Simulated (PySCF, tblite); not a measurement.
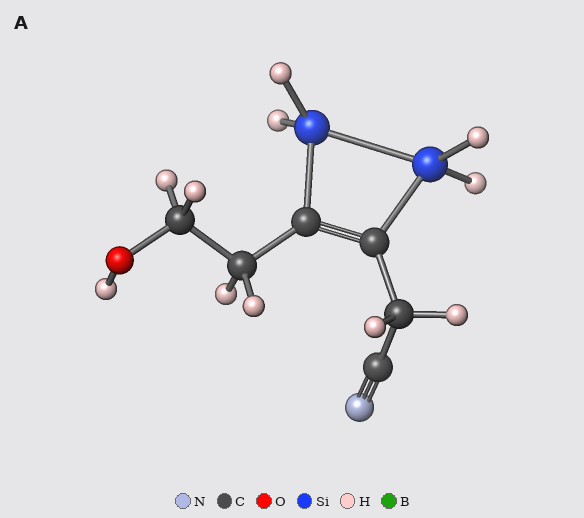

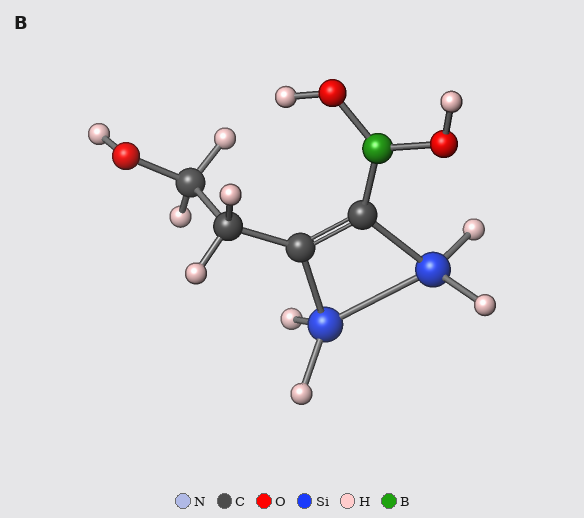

Two related species, optimised with GFN2-xTB; properties computed with PySCF 2.14.0. Both: charge 0, singlet.

Question: What are A and B?

Answer: A is C6H11NOSi2 (N#CCC1=C(CCO)[SiH2][SiH2]1), B is C4H11BO3Si2 (OCCC1=C(B(O)O)[SiH2][SiH2]1).

Compare them. With PBE0/pcSseg-1: dipole moment (D), HOMO–LUMO gap (eV), HOMO energy (Kohn–Sham orbital) (eV).

| quantity | A | B |
| --- | --- | --- |
| dipole moment (D) | 2.88 | 2.17 |
| HOMO–LUMO gap (eV) | 6.90 | 6.47 |
| HOMO energy (Kohn–Sham orbital) (eV) | −7.80 | −7.58 |

Each is one conformer, and GFN2-xTB frequency runs at these geometries show minima.

The geometry is semi-empirical. Around B, Si such bond lengths and angles can be off by a tenth of an ångström or more and by several degrees, and values that hang on the shape move with them.

Wall times with 21 atoms in the input: PBE0/pcSseg-1 NMR shielding in PySCF (2 runs), 1.7 to 2.1 min each. They ran on one thread of Arm Neoverse N1. Each time covers all that its run computed. The hosts were shared, so the times are rough.
